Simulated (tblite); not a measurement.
```xyz
19
charge 0, multiplicity 1
C     1.9237    1.4102    0.9281
N     1.4337    0.7324    0.1401
B     0.7272   -0.1702   -0.7424
C     1.3789   -1.6536   -0.4991
C    -0.8734   -0.0667   -0.3130
C    -1.1456   -0.4221    1.1477
C    -1.4601    1.3104   -0.6226
H     2.3858    2.0359    1.6364
H     0.9071    0.2278   -1.8507
H     1.3715   -1.9488    0.5476
H     0.8166   -2.3976   -1.0560
H     2.4094   -1.6983   -0.8444
H    -1.4018   -0.7974   -0.9337
H    -0.6520    0.2809    1.8189
H    -2.2150   -0.3896    1.3583
H    -0.7885   -1.4229    1.3766
H    -2.5276    1.3368   -0.4028
H    -0.9762    2.0821   -0.0242
H    -1.3236    1.5599   -1.6721
```

Work out the structure from the coordinates.

Formula C5H12BN. As SMILES it reads `C#[N+][B@@H-](C)C(C)C`. It has no ring. Among its groups: B–H bond. This geometry has C1 symmetry. Coordination: 1 C linear; 1 N linear; 1 B tetrahedral; 4 C tetrahedral.

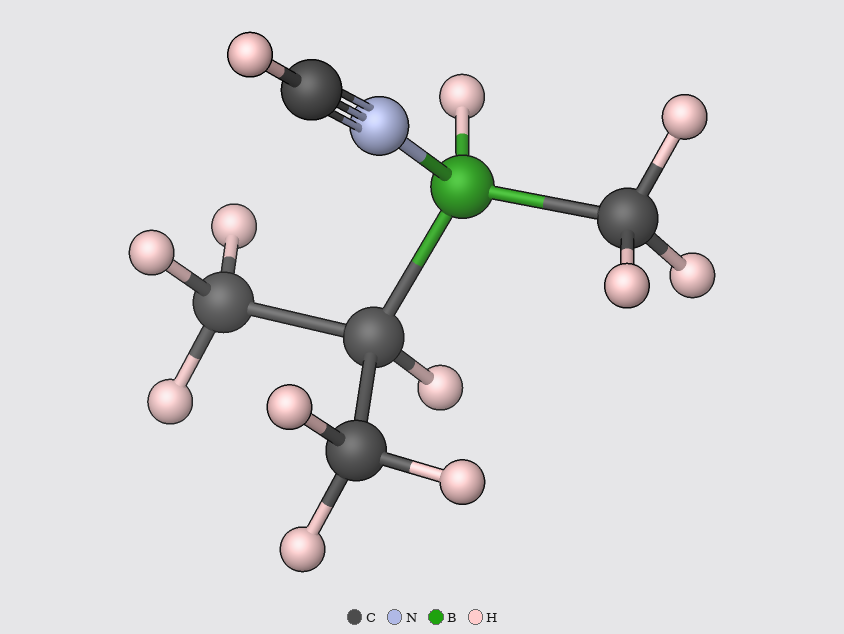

Figure made from data computed with tblite.

Timing: the GFN2-xTB harmonic vibrations run behind this (19 atoms in its input) took 0.96 s of wall time on one thread of Arm Neoverse N1, with a peak memory of 0.18 GiB. The host was shared with other jobs, which can slow a run.
